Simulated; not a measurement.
# 1T-GeBr₂ monolayer: electron bands in an electric field

1T-GeBr₂ monolayer, with a = 4.000 Å in the plane. A PBE calculation by the program (a plane-wave cutoff of 420 eV and 18 × 18 × 1 k-points). The field stands at right angles to the layer. Each panel has its zero at its own valence-band top.

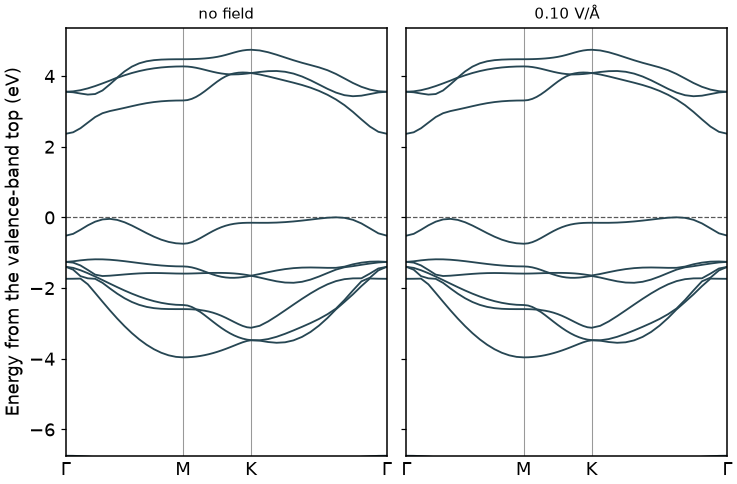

| field | gap on the path (eV) | smallest vertical gap (eV) | valence top | conduction bottom |
| --- | --- | --- | --- | --- |
| no field | 2.36 | 2.87 | between Γ and K (about 38 % of the way from Γ) | Γ |
| 0.10 V/Å | 2.36 | 2.87 | between Γ and K (about 38 % of the way from Γ) | Γ |

The gap on this path changes by less than 0.01 eV. PBE as a rule gives too small a gap, so the measured one is probably larger. The run leaves out spin–orbit coupling, which splits some of these bands by up to a few tenths of an eV.

Wall times of the underlying runs (PBE-D3(BJ), GeBr2, 3 atoms, k-mesh 18×18×1, cutoff 420 eV), all on 2 threads of Arm Neoverse V1, shared host:

| run | wall time |
| --- | --- |
| SCF, bands and DOS | 20 s |
| SCF and bands | 19 s |
